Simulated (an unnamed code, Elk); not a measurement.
# Bonding as seen by X-rays: Be5Ga3

The structure of Be5Ga3 used here is made up (a known structure type with other elements) and was relaxed beforehand with PBE. The aim is the Fourier transform of its all-electron density, F(hkl), set beside the sum over free spherical atoms that refinements use.

Main program and level: Elk 11.2.3 (patched build); DFT, PBE, all-electron APW+lo, Dirac cores, scalar-relativistic bands, static density, no spin.

The structure was built from a prototype and need not be the compound's stable phase.

**1. Starting point**

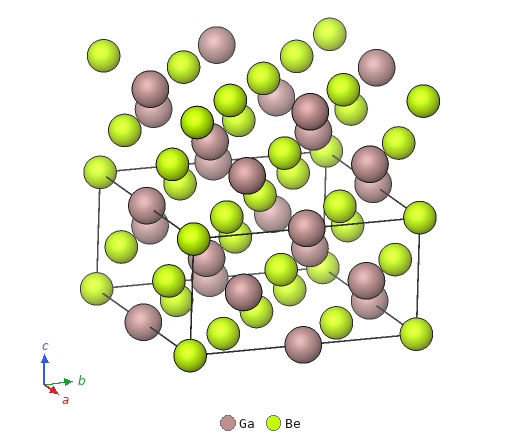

The starting structure, seen slightly off an axis (gallium pink, beryllium green). 1×1×2 cells are drawn. This picture shows the conventional cell, with its axes. Some periodic images of atoms are drawn too.

**2. Ground state and structure factors**

An all-electron density is needed, since X-rays see the cores too. Task 0 finds the density and task 195 Fourier-transforms it; tshift is off so that phases refer to the origin typed.

elk.in

```
tasks
  0
  195

xctype
  20

spinpol
  .false.

rgkmax
  7.0

gmaxvr
  14.0

lmaxo
  7

lmaxapw
  8

swidth
  0.002

tshift
  .false.

ramdisk
  .false.

hmaxvr
  5.5

maxscl
  120

epspot
  1e-06

sppath
  './'

avec
  6.74099268558 -6.88358850972 0.00000000000
  6.74099268558 6.88358850972 0.00000000000
  0.00000000000 -0.00000000000 6.82663251501

atoms
  2
  'Ga.in'
  3
  0.2284525853 0.7715474147 0.5000000000   0.000000 0.000000 0.000000
  0.7715474147 0.2284525853 0.5000000000   0.000000 0.000000 0.000000
  0.5000000000 0.5000000000 0.0000000000   0.000000 0.000000 0.000000
  'Be.in'
  5
  0.7547704391 0.7547704391 0.5000000000   0.000000 0.000000 0.000000
  0.2452295609 0.2452295609 0.5000000000   0.000000 0.000000 0.000000
  0.5000000000 0.0000000000 0.0000000000   0.000000 0.000000 0.000000
  0.0000000000 0.5000000000 0.0000000000   0.000000 0.000000 0.000000
  -0.0000000000 -0.0000000000 0.0000000000   0.000000 0.000000 0.000000

ngridk
  5 5 6
```

Run with:

```sh
$ OMP_NUM_THREADS=4 elk
```

Numbers of over 12 decimals in the logs are rounded to 6 here.

What it wrote:

```text
┌─────────────────────────┐
│ Elk code version 11.2.3 │
└─────────────────────────┘

All units are atomic (Hartree, Bohr, etc.)

┌─────────────────────────────────────────────────┐
│ Ground-state run starting from atomic densities │
└─────────────────────────────────────────────────┘

Lattice vectors :
   6.740992686      -6.883588510       0.000000000
   6.740992686       6.883588510       0.000000000
   0.000000000      -0.000000000       6.826632515

Reciprocal lattice vectors :
  0.4660430296     -0.4563887933      -0.000000000
  0.4660430296      0.4563887933       0.000000000
  -0.000000000       0.000000000      0.9203930772

Unit cell volume      :    633.5418048
Brillouin zone volume :   0.3915293538

Muffin-tin inner radius fraction :   0.1000000000E-01

Nuclei treated as point charges

Species : 1 (Ga)
 parameters loaded from : Ga.in
 name : gallium
 nuclear charge    :   -31.00000000
 electronic charge :    31.00000000
 atomic mass :    127097.2539
 muffin-tin radius :    2.400000000
 number of radial points in muffin-tin :    993
 inner part over the whole radius :   0.9952882137E-02
 number on inner part of muffin-tin    :    702
 approximate nuclear radius :   0.7562051033E-04
 number of mesh points to nuclear radius :    339
 atomic positions (lattice), magnetic fields (Cartesian) :
  1 :   0.22845259 -0.22845259  0.50000000    0.00000000  0.00000000  0.00000000
  2 :  -0.22845259  0.22845259  0.50000000    0.00000000  0.00000000  0.00000000
  3 :   0.50000000  0.50000000  0.00000000    0.00000000  0.00000000  0.00000000

Species : 2 (Be)
 parameters loaded from : Be.in
 name : beryllium
 nuclear charge    :   -4.000000000
 electronic charge :    4.000000000
 atomic mass :    16428.20280
 muffin-tin radius :    1.800000000
 number of radial points in muffin-tin :    593
 inner part over the whole radius :   0.9826427374E-02
 number on inner part of muffin-tin    :    403
 approximate nuclear radius :   0.4290726161E-04
 number of mesh points to nuclear radius :    156
 atomic positions (lattice), magnetic fields (Cartesian) :
  1 :  -0.24522956 -0.24522956  0.50000000    0.00000000  0.00000000  0.00000000
  2 :   0.24522956  0.24522956  0.50000000    0.00000000  0.00000000  0.00000000
  3 :   0.50000000  0.00000000  0.00000000    0.00000000  0.00000000  0.00000000
  4 :   0.00000000  0.50000000  0.00000000    0.00000000  0.00000000  0.00000000
  5 :   0.00000000  0.00000000  0.00000000    0.00000000  0.00000000  0.00000000

Total number of atoms per unit cell :    8
Total muffin-tin volume :    295.8626297
 ratio of muffin-tin to unit cell volume :   0.4669978011

Spin treatment :
 spin-unpolarised

Number of Bravais lattice symmetries :    8
Number of crystal symmetries         :    8
Crystal has inversion symmetry
Real symmetric eigensolver will be used

k-point grid :      5     5     6
k-point offset :    0.000000000       0.000000000       0.000000000
k-point set is reduced with full crystal symmetry group
Total number of k-points :       36

Muffin-tin radius times maximum |G+k| :    7.000000000
 using average radius
Maximum |G+k| for APW functions       :    3.456790123
Maximum (1/2)|G+k|²                   :    5.974698979
Maximum |G| for potential and density :    14.00000000
Constant for pseudocharge density :    8
 order of it for each species :   15  15
 order of it for pair densities of each species (exact exchange by exxq0 0: 16) :   14   6
Radial integration step length :    1

G-vector grid sizes :     45    45    32
Number of G-vectors :    29359

Maximum angular momentum used for
 APW functions            :    8
 outer part of muffin-tin :    7
 inner part of muffin-tin :    2

Total nuclear charge    :   -113.0000000
Total core charge       :    64.00000000
Total valence charge    :    49.00000000
Total excess charge     :    0.000000000
Total electronic charge :    113.0000000

Effective Wigner radius, rₛ :    1.102053661

Number of empty states         :     32
[...]
xc potential                :     -302.74785707791
 exchange                    :     -235.93018771526
 correlation                 :     -5.233456
 electron entropic           :    -0.57459249252539E-03
 total energy                :     -5909.6442304462

Density of states at Fermi energy :    41.58447057
 (states/Hartree/unit cell)

Estimated indirect band gap :   0.2257151639E-02
 from k-point 33 to k-point 34
Estimated direct band gap   :   0.6756287491E-02
 at k-point 34

Charges :
 core                        :    64.00000000
 valence                     :    49.00000000
 interstitial                :    10.07254721
 muffin-tins (core leakage)
  species : 1 (Ga)
[...]
species : 2 (Be)
[...]
total in muffin-tins        :    102.9274528
 total calculated charge     :    112.9916642
 total charge                :    113.0000000
 error                       :   0.8335756388E-02

RMS change in Kohn-Sham potential (target) :    6.522380380     (  0.1000000000E-05)
Absolute change in total energy (target)   :    2.772673994     (  0.1000000000E-03)

[... loops 3 to 14 left out ...]

┌──────────────────┐
│ Loop number : 15 │
└──────────────────┘

Energies :
 Fermi                       :     0.259711
 sum of occupied eigenvalues :     -3376.9922007376
 electron kinetic            :      6021.1204426512
 core electron kinetic       :      5612.0959110691
 Coulomb                     :     -11685.648682020
 Coulomb potential           :     -9084.2067650157
 nuclear-nuclear             :     -760.06825442724
 electron-nuclear            :     -12783.447758213
 Hartree                     :      1857.8673306205
 Madelung                    :     -7143.5452995118
 xc potential                :     -313.90587837308
 exchange                    :     -236.35759750437
 correlation                 :     -5.237170
 electron entropic           :    -0.64793604716533E-03
 total energy                :     -5906.1236550058

Density of states at Fermi energy :    48.76850748
 (states/Hartree/unit cell)

Estimated indirect band gap :   0.2524521087E-02
 from k-point 6 to k-point 29
Estimated direct band gap   :   0.8576265864E-02
 at k-point 29

Charges :
 core                        :    64.00000000
 valence                     :    49.00000000
 interstitial                :    9.845959475
 muffin-tins (core leakage)
  species : 1 (Ga)
[...]
species : 2 (Be)
[...]
total in muffin-tins        :    103.1540405
 total calculated charge     :    112.9919163
 total charge                :    113.0000000
 error                       :   0.8083729338E-02

RMS change in Kohn-Sham potential (target) :   0.4868062854E-06 (  0.1000000000E-05)
Absolute change in total energy (target)   :   0.1629069448E-04 (  0.1000000000E-03)

Convergence targets achieved

┌──────────────────┐
│ Loop number : 16 │
└──────────────────┘

Energies :
 Fermi                       :     0.259711
 sum of occupied eigenvalues :     -3376.9922030171
 electron kinetic            :      6021.1204434313
 core electron kinetic       :      5612.0959102070
 Coulomb                     :     -11685.648685000
 Coulomb potential           :     -9084.2067648781
 nuclear-nuclear             :     -760.06825442724
 electron-nuclear            :     -12783.447764278
 Hartree                     :      1857.8673337046
 Madelung                    :     -7143.5453025611
 xc potential                :     -313.90588157030
 exchange                    :     -236.35759771353
 correlation                 :     -5.237170
 electron entropic           :    -0.64793596332644E-03
 total energy                :     -5906.1236574168

Density of states at Fermi energy :    48.76849922
 (states/Hartree/unit cell)

Estimated indirect band gap :   0.2524524488E-02
 from k-point 6 to k-point 29
Estimated direct band gap   :   0.8576269907E-02
 at k-point 29

Charges :
 core                        :    64.00000000
 valence                     :    49.00000000
 interstitial                :    9.845959456
 muffin-tins (core leakage)
  species : 1 (Ga)
[...]
species : 2 (Be)
[...]
atom 3                    :    2.707229723     (  0.1116794708E-02)
   atom 4                    :    2.707229723     (  0.1116794708E-02)
   atom 5                    :    2.733666542     (  0.1124722576E-02)
 total in muffin-tins        :    103.1540405
 total calculated charge     :    112.9919163
 total charge                :    113.0000000
 error                       :   0.8083729270E-02

┌──────────────────────────────┐
│ Self-consistent loop stopped │
└──────────────────────────────┘

Warning : core states of species 1 leak from the muffin-tin :   0.7660312249E-03

Warning : core states of species 2 leak from the muffin-tin :   0.1124722576E-02

Wrote STATE.OUT
```

The job ended after 34 s (4 threads of Intel Xeon at 2.60GHz (Ice Lake), shared host; peak memory 0.22 GiB; 1.8 min of CPU time).

SFACRHO.OUT:

```text

h k l indices transformed by vhmat matrix:
   1.000000000       0.000000000       0.000000000    
   0.000000000       1.000000000       0.000000000    
   0.000000000       0.000000000       1.000000000    

      h      k      l  multipl.   |H|            Re(F)            Im(F)           |F|

      0      0      0      1   0.0000000       113.00000      0.54985434E-16   113.00000    
      0     -1      0      4  0.65229352      -17.589636      0.81340765E-14   17.589636    
     -1      1      0      2  0.91277759      -22.580804      0.10229970E-13   22.580804    
      0      0     -1      2  0.92039308      -24.548122     -0.66497775E-14   24.548122    
     -1     -1      0      2  0.93208606       73.538786      0.51474093E-14   73.538786    
     -1      0      1      8   1.1281003      -30.833521      0.73448976E-14   30.833521    
     -1      1      1      4   1.2962586       66.862451     -0.36467856E-14   66.862451    
      2      0      0      4   1.3045870      -21.005305      0.27956495E-13   21.005305    
      1      1     -1      4   1.3099267      -22.817502      0.30037300E-13   22.817502    
      1     -2      0      4   1.4463100      -41.244221     -0.69976492E-15   41.244221    
      2      1      0      4   1.4707330      -15.993435     -0.33486869E-13   15.993435    
      0     -2      1      8   1.5965810       77.720638      0.14814248E-13   77.720638    
      2     -1     -1      8   1.7143326      -3.0849880      0.70043640E-15   3.0849880    
      1      2     -1      8   1.7349868      -26.601761     -0.23031598E-13   26.601761    
     -2      2      0      2   1.8255552       68.693139     -0.14822467E-13   68.693139    
      0      0     -2      2   1.8407862       74.755222      0.12095341E-13   74.755222    
     -2     -2      0      2   1.8641721       74.341847      0.74973110E-14   74.341847    
     -1      0      2      8   1.9529415      -13.936540      0.65850227E-14   13.936540
```

Elk indexes on the primitive cell of elk.in and gives |H| = 4π sin θ/λ in inverse bohr. Below, one row stands for each form hkl of the conventional cell (m members, Friedel mates merged), F is for one primitive cell and the density is static (no thermal factor). Free-atom factors are Waasmaier and Kirfel's, and R is Σm||F|−|F'||/Σm|F|.

| hkl | m | sin θ/λ (Å⁻¹) | abs F, DFT | neutral atoms | diff. |
| --- | --- | --- | --- | --- | --- |
| 110 | 4 | 0.098 | 17.590 | 17.718 | -0.128 |
| 020 | 2 | 0.137 | 22.581 | 22.670 | -0.089 |
| 001 | 2 | 0.138 | 24.548 | 24.625 | -0.077 |
| 200 | 2 | 0.140 | 73.539 | 73.740 | -0.201 |
| 111 | 8 | 0.170 | 30.834 | 30.913 | -0.080 |
| 021 | 4 | 0.195 | 66.862 | 67.225 | -0.362 |
| 220 | 4 | 0.196 | 21.005 | 21.147 | -0.142 |
| 201 | 4 | 0.197 | 22.817 | 22.965 | -0.148 |
| 130 | 4 | 0.217 | 41.244 | 41.443 | -0.199 |
| 310 | 4 | 0.221 | 15.993 | 16.060 | -0.067 |
| 221 | 8 | 0.240 | 77.721 | 78.184 | -0.463 |
| 131 | 8 | 0.258 | 3.085 | 3.116 | -0.031 |
| 311 | 8 | 0.261 | 26.602 | 26.863 | -0.261 |
| 040 | 2 | 0.275 | 68.693 | 69.431 | -0.738 |
| 002 | 2 | 0.277 | 74.755 | 75.566 | -0.810 |
| 400 | 2 | 0.280 | 74.342 | 75.139 | -0.797 |
| 112 | 8 | 0.294 | 13.937 | 14.039 | -0.103 |
| 330 | 4 | 0.294 | 37.115 | 37.426 | -0.311 |

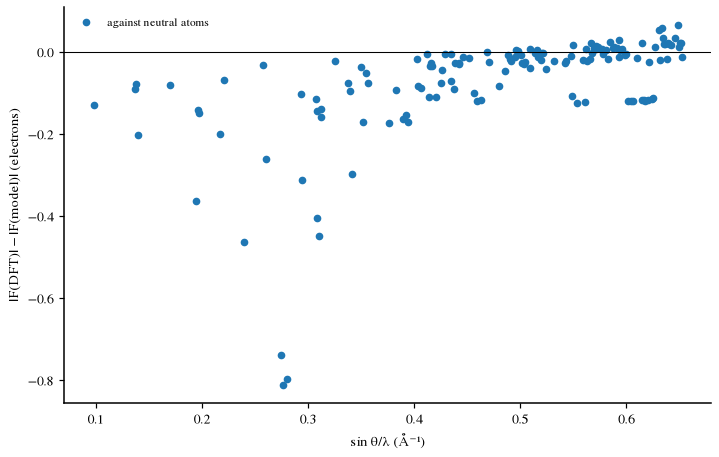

Difference between the calculated structure factors and the independent-atom ones.

**3. The highest occupied states alone**

An energy window below the Fermi level keeps the highest occupied states, to see at which angles they scatter; shallow core shells can lie inside it and anion s states outside. No new self-consistency is needed.

elk.in: that of step 2 with these lines changed.

```diff
@@ -1,3 +1,2 @@
 tasks
-  0
   195
@@ -40,2 +39,5 @@
 
+wsfac
+  -0.107780 0.559710
+
 sppath
```

Run with:

```sh
$ OMP_NUM_THREADS=4 elk
```

What it wrote:

```text
┌─────────────────────────────────┐
│ Elk code version 11.2.3 started │
└─────────────────────────────────┘

Info(readinput): the functional depends on the density's gradient
 muffin-tin radial points multiplied by    2.00000
 (not where nrmtscf is given)

┌────────────────────┐
│ Current task : 195 │
└────────────────────┘

Info(sfacrho): density structure factors written to SFACRHO.OUT

 Energy window :  -0.1077800000      0.5597100000

┌──────────────────┐
│ Elk code stopped │
└──────────────────┘
```

Elapsed: 7.2 s, on 4 threads; peak memory 0.16 GiB.

States within 10 eV below the Fermi level hold 17.81 electrons; any levels below the window count with the cores, and a count that is not whole means the window cuts a band. Their amplitudes can exceed the total, where window and core parts have opposite phase:

| hkl | sin θ/λ (Å⁻¹) | abs F, window | abs F, all |
| --- | --- | --- | --- |
| 110 | 0.098 | 0.235 | 17.590 |
| 020 | 0.137 | 0.168 | 22.581 |
| 001 | 0.138 | 0.246 | 24.548 |
| 200 | 0.140 | 0.655 | 73.539 |
| 111 | 0.170 | 0.321 | 30.834 |
| 021 | 0.195 | 0.183 | 66.862 |
| 220 | 0.196 | 0.022 | 21.005 |
| 201 | 0.197 | 0.049 | 22.817 |
| 130 | 0.217 | 0.208 | 41.244 |
| 310 | 0.221 | 0.040 | 15.993 |

**4. Another functional**

The difference from free atoms is small, so it is set against the change that LDA (Perdew-Wang) makes.

elk.in: that of step 3 with these lines changed.

```diff
@@ -1,2 +1,3 @@
 tasks
+  0
   195
@@ -4,3 +5,3 @@
 xctype
-  20
+  3
 
@@ -39,5 +40,2 @@
 
-wsfac
-  -0.107780 0.559710
-
 sppath
```

Run with:

```sh
$ OMP_NUM_THREADS=4 elk
```

What it wrote:

```text
┌─────────────────────────┐
│ Elk code version 11.2.3 │
└─────────────────────────┘

All units are atomic (Hartree, Bohr, etc.)

┌─────────────────────────────────────────────────┐
│ Ground-state run starting from atomic densities │
└─────────────────────────────────────────────────┘

Lattice vectors :
   6.740992686      -6.883588510       0.000000000
   6.740992686       6.883588510       0.000000000
   0.000000000      -0.000000000       6.826632515

Reciprocal lattice vectors :
  0.4660430296     -0.4563887933      -0.000000000
[...]
species : 2 (Be)
[...]
atom 4                    :    2.708236971     (  0.1214449826E-02)
   atom 5                    :    2.736900654     (  0.1223971785E-02)
 total in muffin-tins        :    103.2637641
 total calculated charge     :    112.9913477
 total charge                :    113.0000000
 error                       :   0.8652343432E-02

┌──────────────────────────────┐
│ Self-consistent loop stopped │
└──────────────────────────────┘

Warning : core states of species 1 leak from the muffin-tin :   0.7866631486E-03

Warning : core states of species 2 leak from the muffin-tin :   0.1223971785E-02

Wrote STATE.OUT
[key lines of the parts left out:]
total energy                :     -5896.9273204295
```

Elapsed: 25 s, on 4 threads; peak memory 0.19 GiB; 82 s of CPU time.

Against the first run R = 0.09 %; the largest change is -0.095 at 402.

**5. Basis size**

The basis and the expansions that go with it are enlarged, to see whether the differences are converged.

elk.in: that of step 4 with these lines changed.

```diff
@@ -5,3 +5,3 @@
 xctype
-  3
+  20
 
@@ -11,12 +11,12 @@
 rgkmax
-  7.0
+  8.5
 
 gmaxvr
-  14.0
+  18.0
 
 lmaxo
-  7
+  9
 
 lmaxapw
-  8
+  10
```

Run with:

```sh
$ OMP_NUM_THREADS=4 elk
```

What it wrote:

```text
┌─────────────────────────┐
│ Elk code version 11.2.3 │
└─────────────────────────┘

All units are atomic (Hartree, Bohr, etc.)

┌─────────────────────────────────────────────────┐
│ Ground-state run starting from atomic densities │
└─────────────────────────────────────────────────┘

Lattice vectors :
   6.740992686      -6.883588510       0.000000000
   6.740992686       6.883588510       0.000000000
   0.000000000      -0.000000000       6.826632515

Reciprocal lattice vectors :
  0.4660430296     -0.4563887933      -0.000000000
[...]
species : 2 (Be)
[...]
atom 4                    :    2.707673051     (  0.1116931032E-02)
   atom 5                    :    2.734101556     (  0.1124843740E-02)
 total in muffin-tins        :    103.1586379
 total calculated charge     :    112.9921314
 total charge                :    113.0000000
 error                       :   0.7868589695E-02

┌──────────────────────────────┐
│ Self-consistent loop stopped │
└──────────────────────────────┘

Warning : core states of species 1 leak from the muffin-tin :   0.7659635098E-03

Warning : core states of species 2 leak from the muffin-tin :   0.1124843740E-02

Wrote STATE.OUT
[key lines of the parts left out:]
total energy                :     -5906.1263596966
```

Run time: 1.7 min. Hardware: 4 threads; peak memory 0.44 GiB; 5.4 min of CPU time.

Against the first run R = 0.00 %; the largest change is -0.003 at 004.

**6. Settings against the effect**

| run | R against the first run (%) | R against neutral atoms, low angle (%) | wall time |
| --- | --- | --- | --- |
| PBE, rgkmax 7 | 0.00 | 0.66 | 34 s |
| LDA (Perdew-Wang) | 0.09 | 0.66 | 25 s |
| rgkmax 8.5 with larger expansions | 0.00 | 0.66 | 1.7 min |

**7. Summary of results**

| Item | Value |
| --- | --- |
| R against neutral atoms, sin θ/λ < 0.3 Å⁻¹ | 0.66 % |
| R against neutral atoms, 0.3 to 0.65 Å⁻¹ | 0.22 % |

**Reading.** Independent neutral atoms miss the calculated amplitudes by R = 0.66 % below 0.3 Å⁻¹ and 0.22 % from there to 0.65 Å⁻¹; by shells, 0.40 % below 0.15 Å⁻¹ (4 forms), 0.69 % 0.15 to 0.3 (14 forms), 0.39 % 0.3 to 0.45 (38 forms), 0.15 % above 0.45 (93 forms). Bonding, aspherical density and the tables' own atoms all enter these figures, and the runs don't part them. The largest change of an amplitude is -0.81 electrons, at 002. The window's part falls from 17.8 electrons at the origin to at most 0.26 between 0.45 and 0.65 Å⁻¹. Below 0.3 Å⁻¹ the changes that finished (LDA (Perdew-Wang) and rgkmax 8.5 with larger expansions) move F by R = 0.04 % at most, against the 0.66 % that separates it from free atoms. The k-mesh has no finished test. Part of the difference isn't bonding: the tables are fits to free atoms and ions calculated by other methods than this functional. Thermal motion, anomalous dispersion and extinction are left out.

[Logs are printed without paths, hosts, clocks, repeated set-up lines and the standing remarks that a program may print on its own settings, such as how far it seeks lower states.]

[Hosts, paths, dates, database ids (printed as entryN), source tags and the programs' standing remarks are cut or masked in the printed files.]
